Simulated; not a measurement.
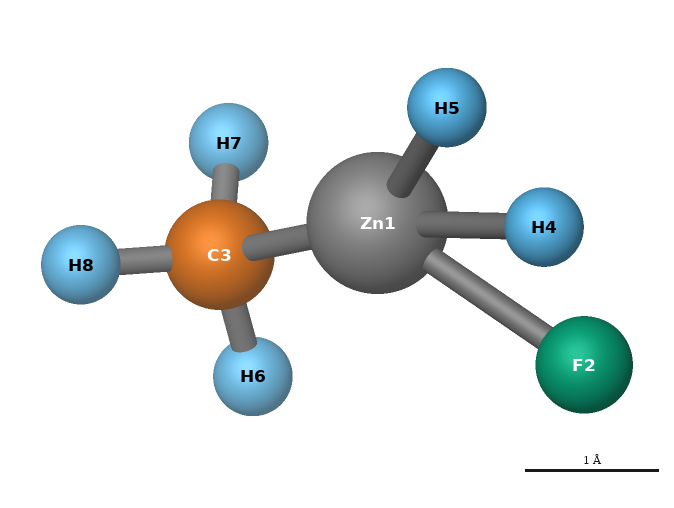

Source: calculation with the program.

Orthographic view with a scale bar. Geometry: start.

Write Cartesian coordinates in Å in the frame of the picture: x to the right, y up, z towards the viewer, origin at the mean of the atomic positions.

```xyz
8
CH5FZn
Zn   0.27   0.17   0.44
F    1.83  -0.90   1.18
C   -0.92  -0.07  -1.07
H    1.53   0.14   1.78
H    0.79   1.04   1.79
H   -0.67  -0.99  -1.62
H   -0.86   0.77  -1.77
H   -1.97  -0.15  -0.74
```

Cost: the PBE0-D4/def2-SVP run behind this (8 atoms in its input) needed 82 s of wall time on 4 threads of Intel Xeon at 2.5 GHz. The host was shared with other jobs. The program was a development build.
